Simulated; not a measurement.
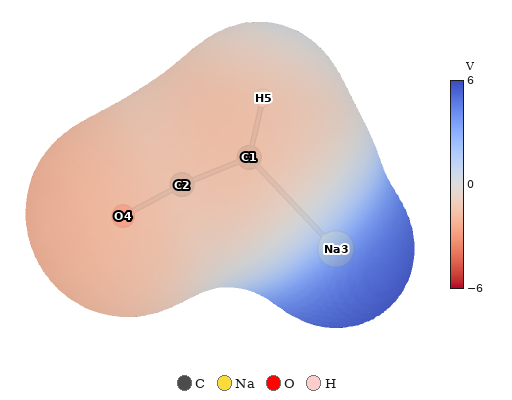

Figure 1: C2HNaO (SMILES O=C=[CH][Na]). The electrostatic potential painted on the density surface at 0.001 e/bohr³, seen across its widest extent; red is negative and blue positive.

Geometry: BLYP-D3(BJ)/def2-SVP.

The calculation used isolated molecule in a Gaussian basis; Kohn-Sham density functional theory, functional PBE0.

Input file:

```
crystal:
  periodic: [false, false, false]
  atoms:
    - {symbol: C, position_ang: [-0.197155, 0.484228, -0.008818]}
    - {symbol: C, position_ang: [-0.758540, 1.493126, 0.601360]}
    - {symbol: Na, position_ang: [1.180660, -0.664358, 1.362044]}
    - {symbol: O, position_ang: [-1.208251, 2.383819, 1.268657]}
    - {symbol: H, position_ang: [-0.360908, 0.211112, -1.057504]}
basis:
  gaussian:
    orbitals: def2-TZVPD
total_charge: 0
hamiltonian:
  xc: pbe0
output:
  forces: true
  orbitals: {seedname: orbitals}
```

Run with:

```sh
dft run input.yaml --threads 1 --pin off --max-ram 2610MiB --events-out events.jsonl --progress --plain --runs-dir runs
```

### Where is the surface potential most negative and most positive?

The most negative region (about −2.0 V) lies over O4, the most positive (about +5.5 V) over Na3. O4 is a likely acceptor of a hydrogen bond.

### What dipole moment does the calculation give?

Its dipole moment is 8.90 D.

Timing: the run behind this (5 atoms in its input) took 3.9 s on one thread of Intel Xeon Platinum 8375C (Ice Lake). The host was shared with other jobs. The program was a development build.
